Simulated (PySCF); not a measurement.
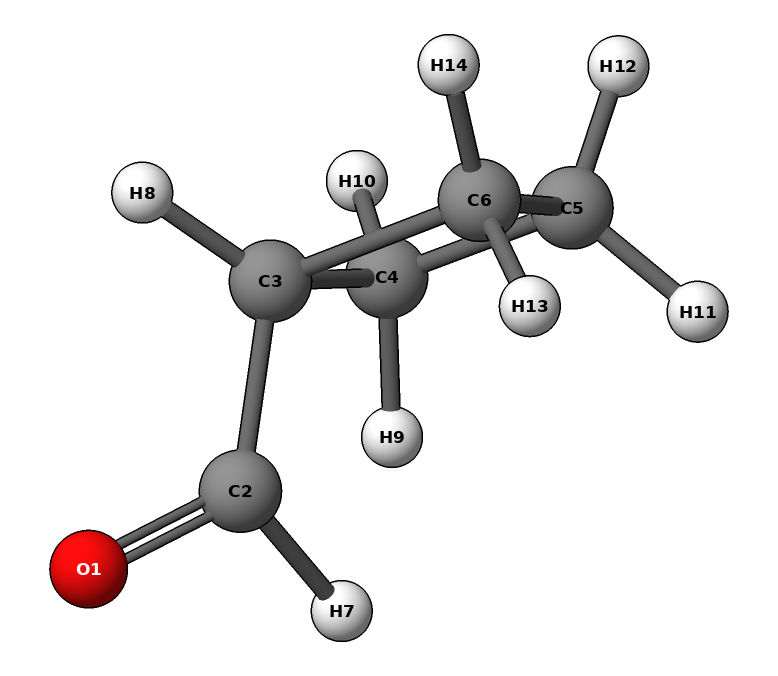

The questions are on isotropic NMR shieldings of the C atoms. Geometry: a distorted geometry made from a computed GFN2-xTB structure, not a minimum. Method: GIAO PBE0/pcSseg-1 NMR shielding, non-relativistic, gas phase (PySCF 2.14.0).

**Which C atom is the most shielded (lowest chemical shift)?**

C5 (172.0 ppm).

**Which C atom is the least shielded (highest chemical shift)?**

C2 (−37.1 ppm).

**How wide is the range of C shifts?**

209.1 ppm.

List the isotropic NMR shieldings of the C atoms.

| atom | σ (ppm) |
| --- | --- |
| C2 | −37.1 |
| C3 | 141.4 |
| C4 | 149.7 |
| C5 | 172.0 |
| C6 | 155.3 |

The PBE0/pcSseg-1 NMR shielding run behind this (14 atoms in its input) took 20 s on one thread (processor not recorded).
